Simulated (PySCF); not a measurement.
C6H7S (charge +1): spin–spin coupling calculation

C6H7S, charge +1, SMILES Cc1cc[s+]cc1, computed with LC-wPBE/aug-pcSseg-1 indirect spin-spin coupling, non-relativistic, gas phase (PySCF 2.14.0).

The geometry comes from this level: GFN2-xTB. It belongs to a series of runs on one base structure; here: LC-wPBE/aug-pcSseg-1; grid level 4. Figures and captions count atoms from 1; the log counts them from 0 in places.

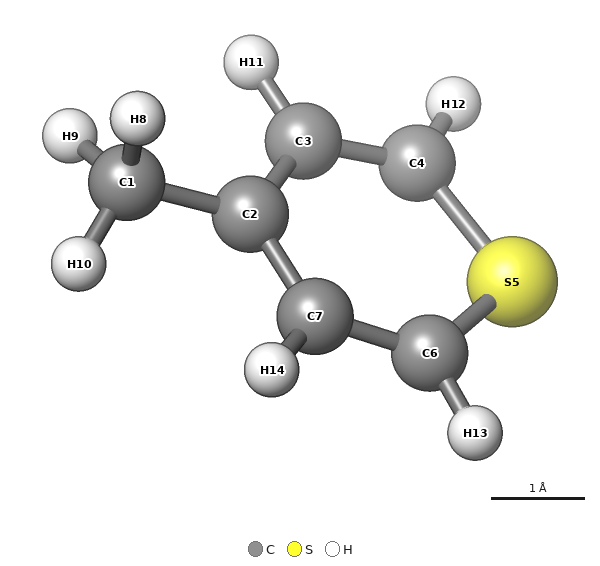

Fig. 1: The input geometry (ball-and-stick view, seen at a tilt; atoms are numbered from 1 in the order of the input).

**Summary**

- outcome: converged
- total energy: −630.448368 hartree
- HOMO: −15.77 eV
- LUMO: −5.67 eV
- hardware: 1 CPU thread, shared host
- wall time: 89 s
- peak memory: 1.1 GiB

**Remarks**

Settings chosen away from the usual ones: LC-wPBE/aug-pcSseg-1; grid level 4.

**Input file**
```
{"job": {"kind": "j", "xc": "LC-wPBE", "basis": "aug-pcSseg-1", "grid": 4}, "charge": 1, "multiplicity": 1}
C      1.960656    -0.167938     0.126650
C      0.492033    -0.040715     0.039266
C     -0.092143     1.224481    -0.132430
C     -1.438707     1.439885    -0.224605
S     -2.620939     0.226779    -0.143661
C     -1.678745    -1.171155     0.040180
C     -0.313856    -1.188305     0.109804
H      2.369297    -0.305431    -0.877879
H      2.416783     0.728806     0.538599
H      2.253042    -1.035231     0.713413
H      0.562728     2.083443    -0.194486
H     -1.835055     2.436849    -0.353131
H     -2.250323    -2.085649     0.107001
H      0.174551    -2.146292     0.229113
```

The first line tells a small driver script what to run in PySCF; the rest is the geometry in Å.

Launch command:
```bash
OMP_NUM_THREADS=1 python <driver script> task.json out
```

**What the program printed**
```
coarse grid: 12480 points
cycle   1  E = -630.3327886063  dE =  1.948e+00  |g| = 3.984e-01  |ddm| = 9.863e+00
cycle   2  E = -630.3753213801  dE = -4.253e-02  |g| = 2.522e-01  |ddm| = 2.258e+00
cycle   3  E = -630.3897897547  dE = -1.447e-02  |g| = 4.919e-02  |ddm| = 9.066e-01
cycle   4  E = -630.3904805602  dE = -6.908e-04  |g| = 2.164e-02  |ddm| = 3.675e-01
cycle   5  E = -630.3905798152  dE = -9.926e-05  |g| = 4.677e-03  |ddm| = 1.070e-01
cycle   6  E = -630.3905860249  dE = -6.210e-06  |g| = 2.160e-03  |ddm| = 3.323e-02
final grid: 310296 points
cycle   7  E = -630.4483610475  dE = -5.663e-05  |g| = 6.646e-03  |ddm| = 3.388e-01
cycle   8  E = -630.4483638574  dE = -2.810e-06  |g| = 4.596e-03  |ddm| = 3.101e-02
cycle   9  E = -630.4483678115  dE = -3.954e-06  |g| = 4.495e-04  |ddm| = 1.304e-02
cycle  10  E = -630.4483678910  dE = -7.953e-08  |g| = 1.772e-04  |ddm| = 2.607e-03
cycle  11  E = -630.4483678995  dE = -8.527e-09  |g| = 5.838e-05  |ddm| = 1.139e-03
cycle  12  E = -630.4483679014  dE = -1.888e-09  |g| = 1.918e-05  |ddm| = 3.405e-04
cycle  13  E = -630.4483678976  dE =  3.862e-09  |g| = 1.395e-05  |ddm| = 1.556e-04
cycle  14  E = -630.4483678977  dE = -1.121e-10  |g| = 3.184e-06  |ddm| = 7.083e-05
```

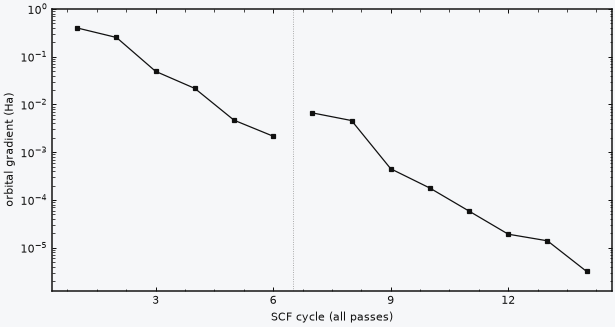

Fig. 2: Convergence of the self-consistent field: orbital gradient against the SCF cycle. The dotted line marks the change from a coarse to the final integration grid. The first 6 cycles use a coarse grid, the final grid takes over at cycle 7, and the field converges after 14 cycles in all.

```
converged SCF energy = -630.4483678977

Indirect spin-spin couplings (Hz)
  i      j    bonds     total        FC       PSO       DSO        SD
  0 C    1 C    1     58.650    60.793    -2.369     0.225         -
  0 C    2 C    2      1.490     1.828    -0.337    -0.002         -
  0 C    3 C    3      3.565     3.309     0.321    -0.064         -
  0 C    4 S    4     -0.532    -0.433    -0.080    -0.019         -
  0 C    5 C    3      3.566     3.310     0.321    -0.064         -
  0 C    6 C    2      1.492     1.830    -0.337    -0.002         -
  0 C    7 H    1    141.133   139.200     1.273     0.660         -
  0 C    8 H    1    145.908   144.156     1.094     0.658         -
  0 C    9 H    1    145.917   144.164     1.094     0.658         -
  0 C   10 H    3      3.900     3.972    -0.134     0.062         -
  0 C   13 H    3      3.910     3.982    -0.135     0.063         -
  1 C    2 C    1     83.183    89.958    -7.048     0.273         -
  1 C    3 C    2     -5.188    -6.489     1.291     0.010         -
  1 C    4 S    3      4.607     3.926     0.685    -0.003         -
  1 C    5 C    2     -5.186    -6.488     1.292     0.010         -
  1 C    6 C    1     83.146    89.923    -7.049     0.273         -
  1 C    7 H    2    -11.347   -11.417     0.110    -0.040         -
  1 C    8 H    2     -6.540    -6.055    -0.384    -0.101         -
  1 C    9 H    2     -6.531    -6.044    -0.386    -0.101         -
  1 C   10 H    2     -3.475    -2.145    -1.132    -0.198         -
  1 C   11 H    3      6.867     6.897     0.405    -0.435         -
  1 C   12 H    3      6.863     6.893     0.405    -0.435         -
  1 C   13 H    2     -3.479    -2.148    -1.133    -0.198         -
  2 C    3 C    1     91.632    99.449    -8.070     0.254         -
  2 C    4 S    2     -3.318    -2.727    -0.582    -0.008         -
  2 C    5 C    3      9.321     8.890     0.418     0.013         -
  2 C    6 C    2     -4.379    -4.919     0.532     0.007         -
  2 C    7 H    3      5.069     5.203    -0.013    -0.121         -
  2 C    8 H    3      5.576     5.796    -0.360     0.140         -
  2 C    9 H    3      7.846     7.940     0.300    -0.393         -
  2 C   10 H    1    167.580   166.842    -0.192     0.930         -
  2 C   11 H    2     -4.659    -3.373    -0.970    -0.317         -
  2 C   12 H    4     -1.957    -1.868     0.333    -0.422         -
  2 C   13 H    3      5.900     5.948     0.419    -0.467         -
  3 C    4 S    1    -20.085   -10.064   -10.063     0.042         -
  3 C    5 C    2     -4.430    -2.912    -1.512    -0.006         -
  3 C    6 C    3      9.327     8.895     0.418     0.013         -
  3 C    7 H    4     -3.352    -3.332     0.200    -0.219         -
  3 C    8 H    4     -0.347    -0.423     0.262    -0.186         -
  3 C    9 H    4      0.243     0.255     0.286    -0.298         -
  3 C   10 H    2     -0.546     0.819    -1.111    -0.254         -
  3 C   11 H    1    187.641   187.318    -0.599     0.922         -
  3 C   12 H    3      5.091     5.626     0.018    -0.553         -
  3 C   13 H    4     -1.511    -1.464     0.355    -0.402         -
  4 S    5 C    1    -20.083   -10.064   -10.062     0.042         -
  4 S    6 C    2     -3.316    -2.726    -0.582    -0.008         -
  4 S    7 H    5      1.867     1.912     0.021    -0.066         -
  4 S    8 H    5      0.392     0.456     0.007    -0.071         -
  4 S    9 H    5      0.390     0.454     0.007    -0.071         -
  4 S   10 H    3      1.922     2.111    -0.058    -0.131         -
  4 S   11 H    2      7.355     9.141    -1.716    -0.070         -
  4 S   12 H    2      7.358     9.144    -1.715    -0.070         -
  4 S   13 H    3      1.921     2.110    -0.058    -0.131         -
  5 C    6 C    1     91.618    99.436    -8.071     0.254         -
  5 C    7 H    4     -3.344    -3.325     0.200    -0.220         -
  5 C    8 H    4      0.243     0.255     0.286    -0.297         -
  5 C    9 H    4     -0.338    -0.414     0.262    -0.185         -
  5 C   10 H    4     -1.513    -1.466     0.355    -0.402         -
  5 C   11 H    3      5.095     5.630     0.018    -0.553         -
  5 C   12 H    1    187.657   187.335    -0.600     0.922         -
  5 C   13 H    2     -0.537     0.827    -1.111    -0.254         -
  6 C    7 H    3      5.060     5.195    -0.013    -0.122         -
  6 C    8 H    3      7.858     7.952     0.299    -0.393         -
  6 C    9 H    3      5.590     5.809    -0.362     0.142         -
  6 C   10 H    3      5.906     5.954     0.419    -0.467         -
  6 C   11 H    4     -1.957    -1.868     0.333    -0.422         -
  6 C   12 H    2     -4.666    -3.379    -0.971    -0.316         -
  6 C   13 H    1    167.599   166.862    -0.193     0.930         -
  7 H    8 H    2    -20.098   -19.983     2.413    -2.528         -
  7 H    9 H    2    -20.079   -19.964     2.412    -2.527         -
  7 H   10 H    4     -2.148    -2.125     0.202    -0.224         -
  7 H   11 H    5      0.778     0.896     0.876    -0.994         -
  7 H   12 H    5      0.773     0.892     0.877    -0.996         -
  7 H   13 H    4     -2.146    -2.123     0.202    -0.225         -
  8 H    9 H    2    -12.834   -12.678     2.614    -2.770         -
  8 H   10 H    4     -0.499    -0.734    -1.406     1.641         -
  8 H   11 H    5      0.195     0.244     0.685    -0.733         -
  8 H   12 H    5      0.321     0.481     1.132    -1.293         -
  8 H   13 H    4     -0.486    -0.330     1.371    -1.528         -
  9 H   10 H    4     -0.484    -0.327     1.372    -1.529         -
  9 H   11 H    5      0.318     0.478     1.133    -1.294         -
  9 H   12 H    5      0.194     0.242     0.683    -0.731         -
  9 H   13 H    4     -0.499    -0.736    -1.415     1.652         -
 10 H   11 H    3      8.195     8.237     0.153    -0.195         -
 10 H   12 H    5      0.628     0.957     1.520    -1.849         -
 10 H   13 H    4      0.334     0.581     1.629    -1.875         -
 11 H   12 H    4      1.665     2.318     1.546    -2.199         -
 11 H   13 H    5      0.627     0.956     1.520    -1.849         -
 12 H   13 H    3      8.195     8.238     0.152    -0.195         -
```

Hardware used: one thread of Arm Neoverse V1. The machine was shared with other jobs.
